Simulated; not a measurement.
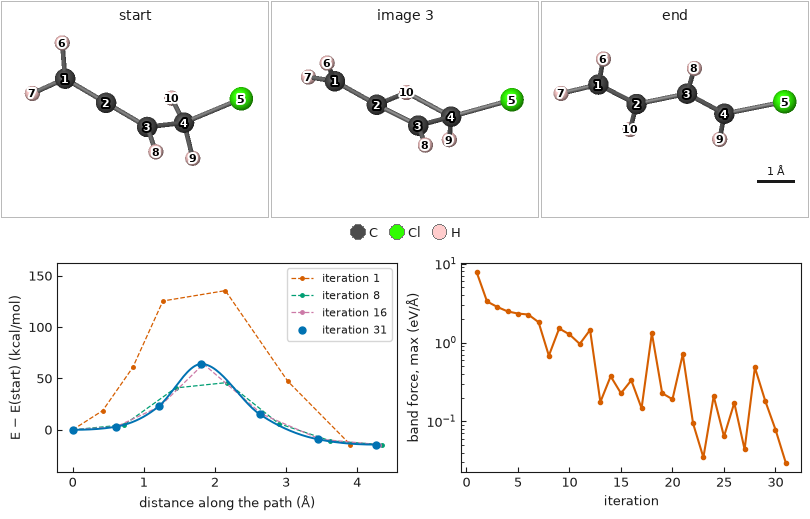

NEB run on C$_{4}$H$_{5}$Cl. Images are numbered from 0 (start) to 6 (end). The plot follows the band through its iterations. A ball-and-stick model, seen from a free direction.

These are results of UKS B3LYP-D4/def2-SVP, not measurements. Set-up: 5 movable images; climbing image; force threshold 0.03 eV/Å; iteration limit 48; starting path through a guess of the saddle point.

Judge this run.

The result is final at these settings. The band converged in 31 iterations. The largest component of the band force went from 7.8 to 0.03 eV/Å. The climbing image converged on the top of the path. Its vibrational analysis gives one imaginary mode (1652i cm⁻¹), as a transition state must have. The first iteration put the highest image at 135.6 kcal/mol. Forward barrier 64.1 kcal/mol, backward barrier 78.5 kcal/mol, with image 3 at the top; the reaction energy is −14.4 kcal/mol.

The run took 9.4 min on 2 threads of Intel(R) Xeon(R) Platinum 8259CL CPU @ 2.50GHz (Skylake/Cascade Lake), with other jobs on the host, peak memory 0.33 GiB.
